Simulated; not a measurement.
## Electronic structure of C$_{2}$H$_{2}$F$_{3}$Ga in real space

```yaml
atoms:
  - { symbol: C, position_ang: [-2.2498, -0.6512, -2.2525] }
  - { symbol: C, position_ang: [-3.2136, -1.2635, -1.5659] }
  - { symbol: F, position_ang: [-3.0201, -1.7913, -0.3687] }
  - { symbol: F, position_ang: [0.7527, 0.3620, -2.5644] }
  - { symbol: F, position_ang: [0.1771, -1.0065, -0.0826] }
  - { symbol: Ga, position_ang: [-0.4581, -0.4506, -1.6053] }
  - { symbol: H, position_ang: [-2.5176, -0.2506, -3.2332] }
  - { symbol: H, position_ang: [-4.2478, -1.3958, -1.9057] }
```

Geometry: PBE0-D3(BJ)/def2-SVP.

Method: isolated molecule in a Gaussian basis; Kohn-Sham density functional theory, functional PBE0.

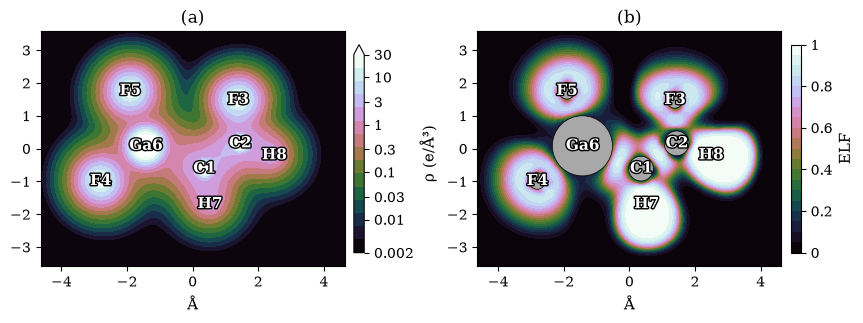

Figure 1. (a) total electron density; (b) electron localisation function on the molecular plane. Grey discs cover the atomic cores in the ELF map.

> What do the fields say about this system?

- The plane passes through C, F, Ga and H nuclei.
- C–F (1.32 Å): ρ at the midpoint is about 2.4 e/Å³; the ELF peaks at about 0.85 between the atoms (a polar covalent bond).
- C–C (1.33 Å): ρ at the midpoint is about 2.3 e/Å³; the ELF peaks at about 0.95 between the atoms (a multiple bond).
- Ga–F (1.74 Å): ρ is about 0.87 e/Å³ halfway; the ELF peaks at about 0.80 in the valence shell of F, 0.5 Å from its nucleus, and is about 0.15 at the midpoint.
- C–Ga (1.92 Å): ρ is about 0.85 e/Å³ halfway; the ELF peaks at about 0.90 in the valence shell of C, 0.7 Å from its nucleus, and is about 0.55 at the midpoint.
- C–H (1.09 Å): the density is about 1.9 e/Å³ at the midpoint; the ELF climbs to about 1 towards the hydrogen, as it does in any bond to H; an ordinary covalent bond to hydrogen.
- The ELF also peaks beside F4, F3 and F5, away from the bonds: lone-pair regions.

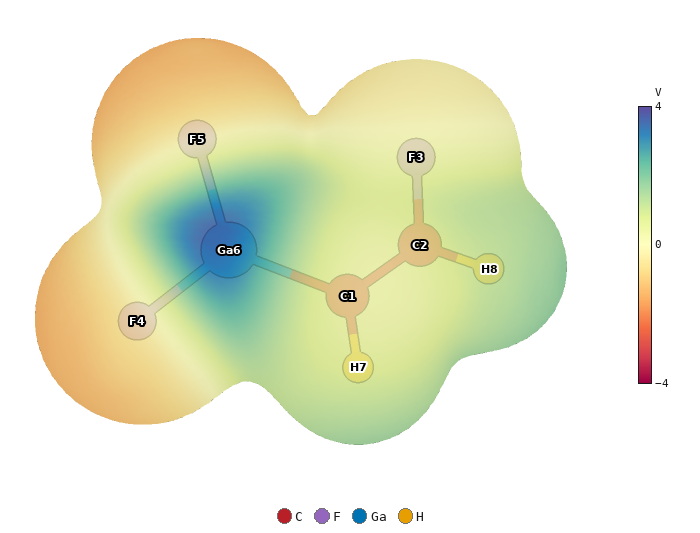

Figure 2. The electrostatic potential painted on the density surface at 0.002 e/bohr³, seen across its widest extent; the colour scale runs from red (negative) to blue (positive).

> Which sites attract a positive test charge, and which a negative one?

A positive charge is drawn to the negative regions and a negative charge to the positive ones. The most negative region (about −1.4 V, or −32 kcal/mol for a unit charge) lies over F4 and F5, the most positive (about +3.6 V, or +83 kcal/mol for a unit charge) over Ga6.

> What dipole moment does the calculation give?

Its dipole moment is 4.30 D.

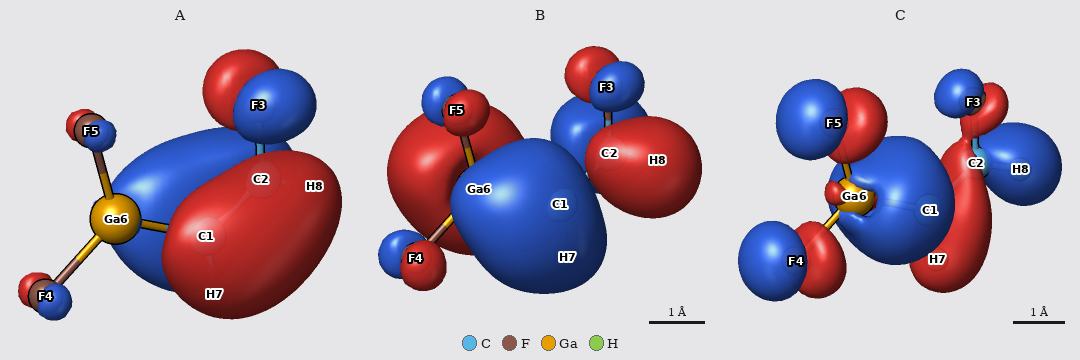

Figure 3. Three frontier orbitals at ±0.08 Å⁻³ᐟ² (red and blue are the two phases), in no order.

> Order the three orbitals by energy and name them.

C is the HOMO−1 (−10.17 eV). Its weight (Hirshfeld) is mainly on C1 (about 30 %), F4 (about 15 %), F5 (about 15 %), Ga6 (about 15 %) and C2 (about 10 %); it is symmetric in the molecular plane (an in-plane orbital: σ, lone-pair or in-plane π type). A is the HOMO (−8.79 eV). Its weight (Hirshfeld) is mainly on C1 (about 45 %), C2 (about 30 %), F3 (about 15 %) and Ga6 (about 5 %); it changes sign across the molecular plane (π type); π-bonding across C1–C2; π-antibonding (a node) across C2–F3. B is the LUMO (−1.89 eV). It lies mainly on Ga6 (about 40 %), C2 (about 25 %) and C1 (about 15 %); it changes sign across the molecular plane (π type); π-bonding across C1–Ga6; π-antibonding (a node) across C1–C2.

> What is the HOMO–LUMO gap?

6.90 eV between the orbital energies.

Run time: the run behind this (8 atoms in its input) needed 6.6 s of wall time on 2 threads of Intel Xeon Platinum 8259CL (Skylake/Cascade Lake). Command: `dft run input.yaml --threads 2 --pin off --max-ram 4350MiB --events-out events.jsonl --progress --plain --runs-dir runs`. The host was shared with other jobs. The program was a development build.
